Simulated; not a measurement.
**Molecular dynamics, with input and output: NaAl32 (part 1 of 3)**

- system: NaAl32 (defect cell, 33 atoms in the cell)
- method: DFT PBEsol, scalar-relativistic, plane waves, PAW, no spin polarisation

It belongs to a series of runs on one base structure; here: dynamics from the last frame of the run before. Figures and captions count atoms from 1; the log counts them from 0 in places.

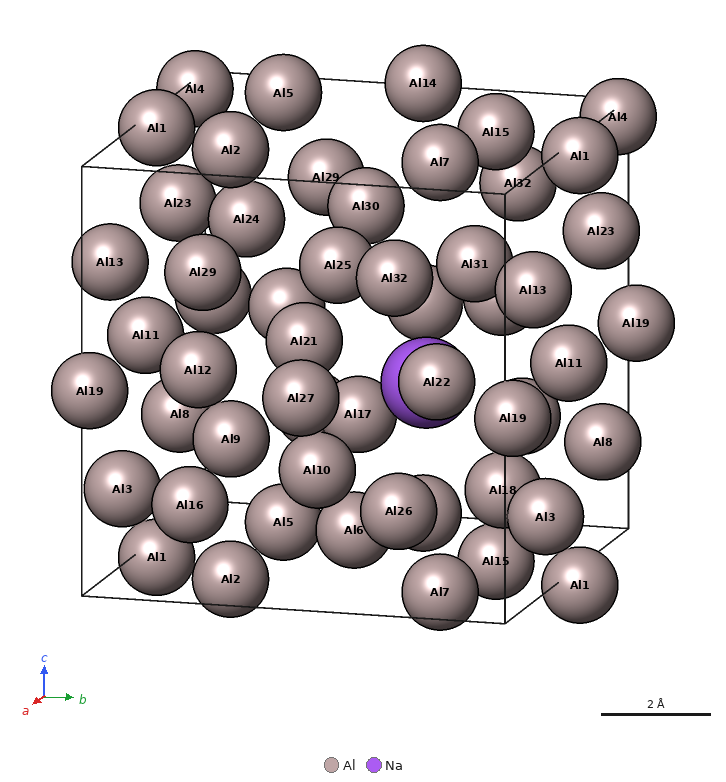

Fig. 1: The structure as given in the input (spheres-only view of the cell of the calculation, seen slightly off an axis; atoms are numbered from 1 in the order of the input). An atom can appear more than once, as a periodic image.

**Input**
```yaml
accuracy: low
crystal:
  lattice:
    - [8.1, 0.0, 0.0]
    - [0.0, 8.1, 0.0]
    - [0.0, 0.0, 8.1]
  atoms:
    - { symbol: Al, position: [0.48720427, 0.02713197, -0.02183832] }
    - { symbol: Al, position: [0.74861028, 0.27806505, 0.00152462] }
    - { symbol: Al, position: [0.76894262, 0.02823175, 0.200243] }
    - { symbol: Al, position: [0.04040187, -0.01257977, -0.0327803] }
    - { symbol: Al, position: [0.24584428, 0.25648189, 0.02144729] }
    - { symbol: Al, position: [0.50777571, 0.49988546, 0.07677945] }
    - { symbol: Al, position: [0.72841104, 0.76753698, -0.0013678] }
    - { symbol: Al, position: [0.23846609, 0.0088583, 0.25523885] }
    - { symbol: Al, position: [0.48701811, 0.20313285, 0.26507767] }
    - { symbol: Al, position: [0.73667731, 0.47987966, 0.26587502] }
    - { symbol: Al, position: [0.51243706, 0.00844306, 0.49931454] }
    - { symbol: Al, position: [0.79490914, 0.21544257, 0.49546791] }
    - { symbol: Al, position: [0.75209734, -0.00546468, 0.72226893] }
    - { symbol: Al, position: [0.05144688, 0.52995235, 0.01713571] }
    - { symbol: Al, position: [0.2863973, 0.77040759, -0.02732858] }
    - { symbol: Al, position: [-0.01680468, 0.25070687, 0.2253417] }
    - { symbol: Al, position: [0.24816032, 0.43418951, 0.28427382] }
    - { symbol: Al, position: [0.5245052, 0.85691951, 0.19683833] }
    - { symbol: Al, position: [-0.00087532, 0.01831746, 0.47917791] }
    - { symbol: Al, position: [0.22568405, 0.25803828, 0.5194659] }
    - { symbol: Al, position: [0.51471166, 0.38409777, 0.51163404] }
    - { symbol: Al, position: [0.74511108, 0.76409262, 0.491312] }
    - { symbol: Al, position: [0.2384348, 0.00532071, 0.74640861] }
    - { symbol: Al, position: [0.51266634, 0.24700164, 0.78574436] }
    - { symbol: Al, position: [0.71407533, 0.52108015, 0.7403579] }
    - { symbol: Al, position: [-0.00557964, 0.74707857, 0.24411945] }
    - { symbol: Al, position: [0.00977179, 0.52059432, 0.49670296] }
    - { symbol: Al, position: [0.21550774, 0.76282736, 0.57116345] }
    - { symbol: Al, position: [0.00559737, 0.28785049, 0.77330995] }
    - { symbol: Al, position: [0.2690151, 0.458191, 0.77598929] }
    - { symbol: Al, position: [0.5022315, 0.78331797, 0.71385414] }
    - { symbol: Al, position: [-0.01135254, 0.73562855, 0.78511692] }
    - { symbol: Na, position: [0.42198997, 0.64561369, 0.41023274] }
basis:
  ecutwfc: 420.0
kpoints:
  mp_grid: { grid: [2, 2, 2] }
hamiltonian:
  xc: pbesol
scf:
  occupations: { method: fermi_dirac, width: 0.1 }
  lower_state_search: "off"
md:
  timestep: 2
  n_steps: 300
  ensemble: nvt_nose_hoover
  temperature: 1260.0
  initial_velocities: maxwell_boltzmann
  seed: 983977
  nose_hoover: { tau: 200.0, chain_length: 3 }
```

Machine: 2 threads of AMD EPYC (Zen 5), 16 GiB of memory available, shared host.

Launched with:
```bash
dft run input.yaml --threads 2 --pin off --max-ram 5120MiB --backend cpu --events-out ev --progress --plain --runs-dir out
```

**Output**
```
Warning: md: disabling space-group detection — thermal motion breaks the input geometry's symmetry, so no spatial operation reduces the k-mesh or symmetrises the density; time reversal is kept, so that k and −k are solved as one point where they differ and the mesh holds both, and exact exchange and, on two spinor components, a DFT+U term hold to it where the run has them: on two components no moment then forms, and a state that bears one, which a typed moment (crystal.atoms[].spin; refused beside efield: under a hybrid functional) reaches, can lie lower, under hf by electronvolts; crystal.symmetry.detect: false (a key that needs symmetry detection or time reversal refuses this as the deck is read) with time_reversal: false beside it drops time reversal too
Engine: dft, x86_64-unknown-linux-gnu
Pseudopotentials: kind: paw
Pseudopotential: Al, paw, valence charge 3, recommended cutoff 420 eV (normal), Al.paw
Pseudopotential: Na, paw, valence charge 9, recommended cutoff 420 eV (normal), Na.paw
Functional definition: PBEsol
  exchange = pbesol_x
  correlation = pbesol_c
Crystal: 33 atoms, lattice volume = 531.441 Å³
Basis set: ecut = 420 eV, 10395 PW (Γ), exchange–correlation on 120×120×120 points (8 copies of the dense FFT grid, shifted against one another)
Bands: 86, of which v1, the nominal top of the filled ones, is band 53 counted from 1 (52 counted from 0)
Symmetry: 1 space group operations
k-points: 8
Non-local potential: Al, projectors of the file, l = 0: 2, l = 1: 2, l = 2: 1
Non-local potential: Na, projectors of the file, l = 0: 3, l = 1: 2, l = 2: 1
PAW form: soft (Blöchl's): semilocal exchange-correlation on the pseudo side does not see the compensation charge
PAW frozen core: Al, regenerated for the run's functional, and the local potential with it (the file was generated under x = pbe(κ = 0.804, μ = 0.2195149727645171), c = pbe(β = 0.06672455060314922))
PAW frozen core: Na, regenerated for the run's functional, and the local potential with it (the file was generated under x = pbe(κ = 0.804, μ = 0.2195149727645171), c = pbe(β = 0.06672455060314922))
PAW one-centre angular grid: Al, 110 points (default); XC on 64 Gauss nodes
PAW one-centre angular grid: Na, 110 points (default); XC on 64 Gauss nodes
Initial density: superposition of atomic densities (neutral atoms: chi_scale 0, normalization atom), corrected by the library's trained network
Initial wavefunctions: pseudopotential atomic-orbital guess
Functional: x = pbesol(κ = 0.804, μ = 0.12345679012345678), c = pbesol(β = 0.046)
SCF iter   1: F=—  HF=-18252.128665 eV  |F-HF|=—  |Δ(HF+E_count)|=         —  Δρ=3.04e-3  dr2=2.67e-1  ethr=1.77e-3  ⟨swp⟩=7.5  Hψ=3490  notcnv=0  defer=32
preconditioner: auto → Kerker (q_TF=auto, 2.082 Å⁻¹)  [metal: Δε(μ)=0.029 eV  Ē_g=6.834 eV  σ=0.100 eV  W_gap=0.07  n_scr=80 (ndim 8)  ℏωp=15.9 eV  f_vac=0.000  D(μ)=10.79/eV (n_scr^D=80)]
SCF iter   2: F=—  HF=-18252.100003 eV  |F-HF|=—  |Δ(HF+E_count)|=   2.87e-2  Δρ=1.61e-3  dr2=6.99e-2  ethr=2.54e-4  ⟨swp⟩=1.0  Hψ=792  notcnv=0  defer=38
SCF iter   3: F=—  HF=-18252.089461 eV  |F-HF|=—  |Δ(HF+E_count)|=   1.05e-2  Δρ=3.26e-4  dr2=7.12e-4  ethr=6.66e-5  ⟨swp⟩=2.6  Hψ=802  notcnv=0  defer=38
SCF iter   4: F=—  HF=-18252.089232 eV  |F-HF|=—  |Δ(HF+E_count)|=   2.29e-4  Δρ=1.16e-4  dr2=7.04e-5  ethr=6.78e-7  ⟨swp⟩=2.1  Hψ=1038  notcnv=0  defer=38
SCF iter   5: F=—  HF=-18252.089306 eV  |F-HF|=—  |Δ(HF+E_count)|=   7.44e-5  Δρ=2.16e-5  dr2=4.20e-6  ethr=6.70e-8  ⟨swp⟩=2.8  Hψ=983  notcnv=0  defer=38
SCF iter   6: F=—  HF=-18252.089264 eV  |F-HF|=—  |Δ(HF+E_count)|=   4.21e-5  Δρ=5.67e-6  dr2=2.53e-7  ethr=4.00e-9  ⟨swp⟩=2.1  Hψ=1022  notcnv=0  defer=40
SCF iter   7: F=-18252.089264 eV  HF=-18252.089264 eV  |F-HF|=9.94e-9  |Δ(HF+E_count)|=   7.80e-8  Δρ=1.12e-6  dr2=1.48e-8  ethr=3.14e-11  ⟨swp⟩=4.0  Hψ=1999  notcnv=0
SCF 1 converged in 7 iterations: F = -18252.089264 eV  dr2 = 1.48e-8
  greatest PAW one-centre occupation: 1.000 electrons in one spin orbital (limit 2), on the Na atom at site 32 (counted from 0), in its partial waves of l = 1
md step     0: t =     0.00 fs  T =  1260.0 K  F+E_penalty+E_count = -18252.08926386 eV  E_kin = 5.211763 eV  conserved = -18246.87750070 eV  (7 SCF iters)
Initial density: handed on by an earlier stage of this run
Initial wavefunctions: those handed on with the density
iter 1 solved again at ethr=4.40e-5 eV; its pass at ethr=3.10e-3 eV (dr2=4.62e-2 eV) is discarded
SCF iter   1: F=—  HF=-18252.088372 eV  |F-HF|=—  |Δ(HF+E_count)|=         —  Δρ=1.44e-3  dr2=4.87e-2  ethr=4.40e-5  ⟨swp⟩=3.8  Hψ=3106  notcnv=0  defer=1
preconditioner: auto → Kerker (q_TF=auto, 2.082 Å⁻¹)  [metal: Δε(μ)=0.028 eV  Ē_g=6.830 eV  σ=0.100 eV  W_gap=0.07  n_scr=80 (ndim 8)  ℏωp=15.9 eV  f_vac=0.000  D(μ)=11.01/eV (n_scr^D=80)]
SCF iter   2: F=—  HF=-18252.081593 eV  |F-HF|=—  |Δ(HF+E_count)|=   6.78e-3  Δρ=8.09e-4  dr2=1.31e-2  ethr=4.40e-5  ⟨swp⟩=1.0  Hψ=688  notcnv=0
SCF iter   3: F=—  HF=-18252.079017 eV  |F-HF|=—  |Δ(HF+E_count)|=   2.58e-3  Δρ=9.61e-5  dr2=6.95e-5  ethr=1.25e-5  ⟨swp⟩=2.4  Hψ=917  notcnv=0
SCF iter   4: F=—  HF=-18252.079079 eV  |F-HF|=—  |Δ(HF+E_count)|=   6.21e-5  Δρ=1.92e-5  dr2=2.27e-6  ethr=6.61e-8  ⟨swp⟩=2.4  Hψ=1105  notcnv=0
SCF iter   5: F=—  HF=-18252.079040 eV  |F-HF|=—  |Δ(HF+E_count)|=   3.90e-5  Δρ=6.15e-6  dr2=1.03e-7  ethr=2.16e-9  ⟨swp⟩=2.6  Hψ=1122  notcnv=0
SCF iter   6: F=-18252.079040 eV  HF=-18252.079040 eV  |F-HF|=5.11e-9  |Δ(HF+E_count)|=   7.05e-8  Δρ=1.17e-6  dr2=8.68e-9  ethr=3.14e-11  ⟨swp⟩=4.1  Hψ=1984  notcnv=0
SCF 2 converged in 6 iterations: F = -18252.079040 eV  dr2 = 8.68e-9
md step     1: t =     2.00 fs  T =  1257.6 K  F+E_penalty+E_count = -18252.07903965 eV  E_kin = 5.201704 eV  conserved = -18246.87733623 eV  (6 SCF iters)
[... from here on the SCF iterations and repeated set-up lines of each step are left out, up to the last step ...]
SCF 3 converged in 6 iterations: F = -18252.093605 eV  dr2 = 9.38e-9
md step     2: t =     4.00 fs  T =  1261.1 K  F+E_penalty+E_count = -18252.09360480 eV  E_kin = 5.216180 eV  conserved = -18246.87742719 eV  (6 SCF iters)
md step     3: t =     6.00 fs  T =  1270.4 K  F+E_penalty+E_count = -18252.13261415 eV  E_kin = 5.254834 eV  conserved = -18246.87778213 eV  (6 SCF iters)
md step     4: t =     8.00 fs  T =  1284.5 K  F+E_penalty+E_count = -18252.19150156 eV  E_kin = 5.313126 eV  conserved = -18246.87836852 eV  (6 SCF iters)
md step     5: t =    10.00 fs  T =  1301.4 K  F+E_penalty+E_count = -18252.26197046 eV  E_kin = 5.382818 eV  conserved = -18246.87911466 eV  (4 SCF iters)
md step     6: t =    12.00 fs  T =  1318.3 K  F+E_penalty+E_count = -18252.33311315 eV  E_kin = 5.453091 eV  conserved = -18246.87991811 eV  (3 SCF iters)
md step     7: t =    14.00 fs  T =  1332.6 K  F+E_penalty+E_count = -18252.39301366 eV  E_kin = 5.512133 eV  conserved = -18246.88065890 eV  (3 SCF iters)
md step     8: t =    16.00 fs  T =  1341.5 K  F+E_penalty+E_count = -18252.43063322 eV  E_kin = 5.549012 eV  conserved = -18246.88121797 eV  (3 SCF iters)
md step     9: t =    18.00 fs  T =  1343.1 K  F+E_penalty+E_count = -18252.43769221 eV  E_kin = 5.555535 eV  conserved = -18246.88149992 eV  (3 SCF iters)
md step    10: t =    20.00 fs  T =  1336.4 K  F+E_penalty+E_count = -18252.41018684 eV  E_kin = 5.527751 eV  conserved = -18246.88145320 eV  (6 SCF iters)
md step    11: t =    22.00 fs  T =  1321.6 K  F+E_penalty+E_count = -18252.34919636 eV  E_kin = 5.466739 eV  conserved = -18246.88108470 eV  (4 SCF iters)
md step    12: t =    24.00 fs  T =  1300.3 K  F+E_penalty+E_count = -18252.26079671 eV  E_kin = 5.378530 eV  conserved = -18246.88045720 eV  (3 SCF iters)
md step    13: t =    26.00 fs  T =  1274.8 K  F+E_penalty+E_count = -18252.15512235 eV  E_kin = 5.273178 eV  conserved = -18246.87967167 eV  (3 SCF iters)
md step    14: t =    28.00 fs  T =  1248.3 K  F+E_penalty+E_count = -18252.04480571 eV  E_kin = 5.163224 eV  conserved = -18246.87884283 eV  (3 SCF iters)
md step    15: t =    30.00 fs  T =  1223.8 K  F+E_penalty+E_count = -18251.94314227 eV  E_kin = 5.061873 eV  conserved = -18246.87808154 eV  (3 SCF iters)
md step    16: t =    32.00 fs  T =  1204.3 K  F+E_penalty+E_count = -18251.86235121 eV  E_kin = 4.981275 eV  conserved = -18246.87747614 eV  (3 SCF iters)
md step    17: t =    34.00 fs  T =  1192.2 K  F+E_penalty+E_count = -18251.81225884 eV  E_kin = 4.931222 eV  conserved = -18246.87707124 eV  (3 SCF iters)
md step    18: t =    36.00 fs  T =  1189.1 K  F+E_penalty+E_count = -18251.79959831 eV  E_kin = 4.918455 eV  conserved = -18246.87686692 eV  (3 SCF iters)
md step    19: t =    38.00 fs  T =  1195.9 K  F+E_penalty+E_count = -18251.82792167 eV  E_kin = 4.946552 eV  conserved = -18246.87683553 eV  (3 SCF iters)
md step    20: t =    40.00 fs  T =  1212.7 K  F+E_penalty+E_count = -18251.89792995 eV  E_kin = 5.016237 eV  conserved = -18246.87694838 eV  (6 SCF iters)
md step    21: t =    42.00 fs  T =  1239.2 K  F+E_penalty+E_count = -18252.00789953 eV  E_kin = 5.125788 eV  conserved = -18246.87718923 eV  (3 SCF iters)
md step    22: t =    44.00 fs  T =  1274.4 K  F+E_penalty+E_count = -18252.15388248 eV  E_kin = 5.271224 eV  conserved = -18246.87756946 eV  (3 SCF iters)
md step    23: t =    46.00 fs  T =  1316.7 K  F+E_penalty+E_count = -18252.32951912 eV  E_kin = 5.446122 eV  conserved = -18246.87812238 eV  (3 SCF iters)
md step    24: t =    48.00 fs  T =  1363.8 K  F+E_penalty+E_count = -18252.52557867 eV  E_kin = 5.641184 eV  conserved = -18246.87887801 eV  (3 SCF iters)
md step    25: t =    50.00 fs  T =  1412.8 K  F+E_penalty+E_count = -18252.72963704 eV  E_kin = 5.843953 eV  conserved = -18246.87981979 eV  (3 SCF iters)
md step    26: t =    52.00 fs  T =  1460.0 K  F+E_penalty+E_count = -18252.92641498 eV  E_kin = 6.039188 eV  conserved = -18246.88085795 eV  (3 SCF iters)
md step    27: t =    54.00 fs  T =  1501.4 K  F+E_penalty+E_count = -18253.09911549 eV  E_kin = 6.210182 eV  conserved = -18246.88184981 eV  (4 SCF iters)
md step    28: t =    56.00 fs  T =  1533.0 K  F+E_penalty+E_count = -18253.23162903 eV  E_kin = 6.340935 eV  conserved = -18246.88263570 eV  (3 SCF iters)
md step    29: t =    58.00 fs  T =  1551.8 K  F+E_penalty+E_count = -18253.31099499 eV  E_kin = 6.418580 eV  conserved = -18246.88308820 eV  (4 SCF iters)
md step    30: t =    60.00 fs  T =  1555.8 K  F+E_penalty+E_count = -18253.32931895 eV  E_kin = 6.435255 eV  conserved = -18246.88315992 eV  (6 SCF iters)
md step    31: t =    62.00 fs  T =  1544.6 K  F+E_penalty+E_count = -18253.28458159 eV  E_kin = 6.388916 eV  conserved = -18246.88288359 eV  (4 SCF iters)
md step    32: t =    64.00 fs  T =  1519.0 K  F+E_penalty+E_count = -18253.18028949 eV  E_kin = 6.283028 eV  conserved = -18246.88233351 eV  (3 SCF iters)
md step    33: t =    66.00 fs  T =  1480.9 K  F+E_penalty+E_count = -18253.02438728 eV  E_kin = 6.125499 eV  conserved = -18246.88159815 eV  (4 SCF iters)
md step    34: t =    68.00 fs  T =  1433.0 K  F+E_penalty+E_count = -18252.82803278 eV  E_kin = 5.927488 eV  conserved = -18246.88074192 eV  (3 SCF iters)
md step    35: t =    70.00 fs  T =  1378.6 K  F+E_penalty+E_count = -18252.60466850 eV  E_kin = 5.702479 eV  conserved = -18246.87979385 eV  (3 SCF iters)
md step    36: t =    72.00 fs  T =  1321.4 K  F+E_penalty+E_count = -18252.36947467 eV  E_kin = 5.465704 eV  conserved = -18246.87877145 eV  (3 SCF iters)
md step    37: t =    74.00 fs  T =  1265.3 K  F+E_penalty+E_count = -18252.13895006 eV  E_kin = 5.233684 eV  conserved = -18246.87771068 eV  (3 SCF iters)
md step    38: t =    76.00 fs  T =  1214.5 K  F+E_penalty+E_count = -18251.93022362 eV  E_kin = 5.023514 eV  conserved = -18246.87668822 eV  (3 SCF iters)
md step    39: t =    78.00 fs  T =  1172.9 K  F+E_penalty+E_count = -18251.75975858 eV  E_kin = 4.851560 eV  conserved = -18246.87582946 eV  (3 SCF iters)
md step    40: t =    80.00 fs  T =  1143.9 K  F+E_penalty+E_count = -18251.64135090 eV  E_kin = 4.731463 eV  conserved = -18246.87529588 eV  (6 SCF iters)
md step    41: t =    82.00 fs  T =  1129.4 K  F+E_penalty+E_count = -18251.58368961 eV  E_kin = 4.671757 eV  conserved = -18246.87523612 eV  (3 SCF iters)
md step    42: t =    84.00 fs  T =  1129.9 K  F+E_penalty+E_count = -18251.58813321 eV  E_kin = 4.673704 eV  conserved = -18246.87572762 eV  (3 SCF iters)
md step    43: t =    86.00 fs  T =  1143.6 K  F+E_penalty+E_count = -18251.64763544 eV  E_kin = 4.730288 eV  conserved = -18246.87671585 eV  (4 SCF iters)
md step    44: t =    88.00 fs  T =  1167.0 K  F+E_penalty+E_count = -18251.74768913 eV  E_kin = 4.827189 eV  conserved = -18246.87798558 eV  (3 SCF iters)
md step    45: t =    90.00 fs  T =  1195.8 K  F+E_penalty+E_count = -18251.86964299 eV  E_kin = 4.946074 eV  conserved = -18246.87919183 eV  (3 SCF iters)
md step    46: t =    92.00 fs  T =  1225.6 K  F+E_penalty+E_count = -18251.99586762 eV  E_kin = 5.069665 eV  conserved = -18246.87995833 eV  (3 SCF iters)
md step    47: t =    94.00 fs  T =  1254.0 K  F+E_penalty+E_count = -18252.11528154 eV  E_kin = 5.187115 eV  conserved = -18246.88002926 eV  (3 SCF iters)
md step    48: t =    96.00 fs  T =  1280.7 K  F+E_penalty+E_count = -18252.22699926 eV  E_kin = 5.297496 eV  conserved = -18246.87942629 eV  (3 SCF iters)
md step    49: t =    98.00 fs  T =  1307.7 K  F+E_penalty+E_count = -18252.33979952 eV  E_kin = 5.409187 eV  conserved = -18246.87852776 eV  (3 SCF iters)
md step    50: t =   100.00 fs  T =  1338.0 K  F+E_penalty+E_count = -18252.46642238 eV  E_kin = 5.534284 eV  conserved = -18246.87794807 eV  (6 SCF iters)
```

The PBEsol dynamics run behind this (33 atoms in its input) took 11 min (wall time) on 2 threads of AMD EPYC 9R45 (Zen 5). The machine was shared with other jobs. The program was a development build.
